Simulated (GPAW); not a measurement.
# Full monolayers on Rh(110): dipole and work function

One adsorbate to each surface atom of Rh(110). How do the overlayers move the work function, and does the slab's dipole account for it?

How it was computed: GPAW 26.7.0, plane waves with PAW setups, PBE; 5 layers of Rh at the tabulated lattice constant, the lower ones held, adsorbate and upper ones relaxed in a 1×1 cell of 10.211 Å², a dipole layer in the vacuum. The dipole counts positive along the outward normal of the covered face; e/ε0 = 180.95 V Å.

Results, with one row withheld:

| adsorbate | height (Å) | dipole (e Å) | bare face (eV) | covered face (eV) |
| --- | --- | --- | --- | --- |
| Cl | 1.98 | −0.0411 | 4.76 | 5.49 |
| C | 0.16 | −0.0554 | 4.41 | 5.39 |
| Si | 1.30 | −0.0020 | 4.61 | 4.64 |
| Mg | 2.56 | 0.0413 | 4.57 | 3.83 |
| Na | 1.92 | 0.1169 | 4.72 | 2.64 |
| B | 1.82 | −0.0679 | 4.52 | ? |

To predict: What is the work function of the face covered with B?

A: A layer of dipoles p on area A makes a potential step of −e p/(ε0 A), so the covered face lies above the bare one by 180.95 × 0.0679 / 10.211 = 1.20 eV, which gives 4.52 + 1.20 = 5.72 eV; the run gives 5.73 eV. Over the whole set the covered face runs from 5.73 eV (B) to 2.64 eV (Na), while the bare lower face stays between 4.41 and 4.76 eV. Among the 6 single atoms the step follows the electronegativity loosely (r = 0.82). The agreement is built in: with a dipole layer the step equals the dipole term up to numerical noise, so it checks the arithmetic, not the physics.

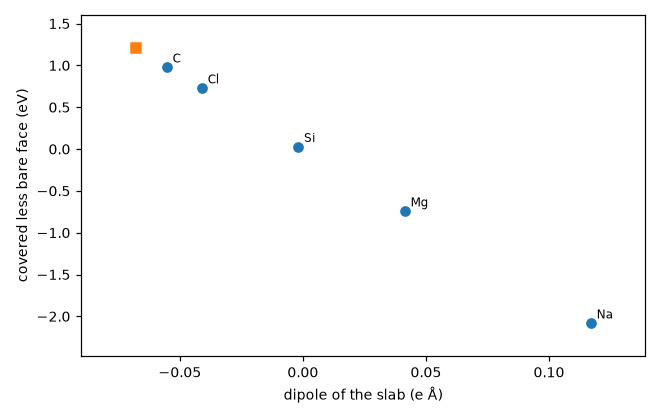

Step between the faces against the dipole; the square is the withheld run.

Caveats: One starting site was tried for each adsorbate, and a full monolayer is often more than a real surface holds. 5 layers are thin, so the bare face feels the overlayer. No run was spin-polarised, so magnetic states weren't tested.

Measured cost of this study's runs, whether or not they are used above (GPAW, PBE, 6 atoms, k-mesh 8×12), on shared hosts:

| run | formula | cutoff | hardware | wall time |
| --- | --- | --- | --- | --- |
| relaxation | NaRh5 | 400 eV | 1 thread of Arm Neoverse V2 | 66 min |
| whole script | NaRh5 | 400 eV | 1 thread of Arm Neoverse V2 | 5.8 min |
| relaxation | SiRh5 | 400 eV | 1 thread of Arm Neoverse V1 | 83 min |
| whole script | SiRh5 | 400 eV | 1 thread of Arm Neoverse V1 | 7.7 min |
| relaxation | Rh5Cl | 400 eV | 1 thread of Arm Neoverse V1 | 81 min |
| whole script | Rh5Cl | 400 eV | 1 thread of Arm Neoverse V1 | 7.1 min |
| relaxation | Rh5C | 500 eV | 1 thread of Arm Neoverse V1 | 83 min |
| whole script | Rh5C | 500 eV | 1 thread of Arm Neoverse V1 | 7.5 min |
| relaxation | MgRh5 | 400 eV | 1 thread of Arm Neoverse V1 | 2.2 h |
| whole script | MgRh5 | 400 eV | 1 thread of Arm Neoverse V1 | 11 min |
| relaxation | BRh5 | 500 eV | 1 thread of Intel Xeon Platinum 8488C (Sapphire Rapids) | 88 min |
| whole script | BRh5 | 500 eV | 1 thread of Intel Xeon Platinum 8488C (Sapphire Rapids) | 6.4 min |
